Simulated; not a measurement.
# CsPbCl3 (model cell, started as cubic perovskite with Pb in the octahedra), mode at Γ of 26.3i cm⁻¹, pattern of space group no. 160: energy from the parent against largest atomic shift, fitted and tested on a withheld row

System: CsPbCl3 (model cell, started as cubic perovskite with Pb in the octahedra), mode at Γ of 26.3i cm⁻¹, pattern of space group no. 160, 1 Cs, 1 Pb and 3 Cl in the cell. Cell as run: a = 5.626, b = 5.626, c = 5.626 Å, angles 90.0, 90.0, 90.0°, 5 atoms. From the study “What CsPbCl3 (model cell, started as cubic perovskite with Pb in the octahedra) distorts into”.

Method: DFT PBEsol, scalar-relativistic, plane waves, PAW. Settings shared by all rows: cutoff 420 eV, 4×4×4 k-mesh. How so shallow a well moves with the k mesh was not tested. Of the 5 patterns followed to their end from this parent, this one ends 0.332 meV/atom above the lowest, P4mm. Another end point lies within 1 meV/atom; how such a difference moves with mesh and cutoff was not tested. Each path keeps the symmetry of its pattern, so a lower phase may lie along a pattern not tried.

Results; the value marked ? is withheld:

| largest atomic shift (Å) | energy from the parent (meV/atom) |
| --- | --- |
| 0 | 0.000 |
| 0.04 | -0.092 |
| 0.08 | -0.339 |
| 0.14 | -0.793 |
| 0.22 | ? |
| 0.32 | 4.314 |

Q: Choose a law, fit it, and give the withheld energy from the parent (largest atomic shift = 0.22 Å).

**Law.** Measured from the parent, where it is zero, the energy is expanded in even powers of the amplitude, as for a mode whose two signs are alike. In symbols, E = c2 u² + c4 u⁴ + c6 u⁶, with energy from the parent in meV/atom.

**Fit.** Least squares on 4 rows gives c2 = -58.9724, c4 = 934.435 and c6 = 516.432.

| largest atomic shift (Å) | computed | fit | computed − fit |
| --- | --- | --- | --- |
| 0.04 | -0.092 | -0.0920 | 0.0000 |
| 0.08 | -0.339 | -0.3390 | 0.0000 |
| 0.14 | -0.793 | -0.7930 | 0.0000 |
| 0.32 | 4.314 | 4.3140 | 0.0000 |

The quadratic term is negative, so the parent is unstable along this mode; the fit's minimum lies at u = 0.175 Å, 0.915 meV/atom down.

**Prediction.** At largest atomic shift = 0.22 Å the law predicts -0.6067 meV/atom. The computed value is -0.614 meV/atom, 0.0073 below the prediction. The row lies between fitted rows, so this is an interpolation.

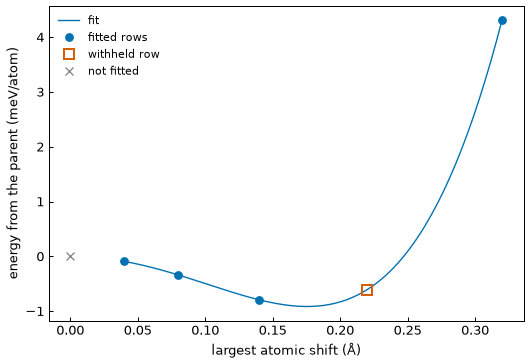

The rows, the fitted law and the withheld row.

Measured cost of this study's runs, whether or not they are used above (PBEsol, CsPbCl3, 5 atoms, k-mesh 4×4×4, cutoff 420 eV), all on 8 threads of AMD EPYC 7R43 (Zen 3), shared host:

| run | q-mesh | runs | wall time |
| --- | --- | --- | --- |
| SCF | – | 14 | 2.1 to 7.3 s each |
| cell relaxation | – | 4 | 6.6 to 46 s each |
| DFPT phonons | 1×1×1 | 1 | 2 min |
| DFPT phonons and Raman tensors | – | 1 | 12 min |

[Hosts, paths, dates, database ids (printed as entryN), source tags and the programs' standing remarks are cut or masked in the printed files.]
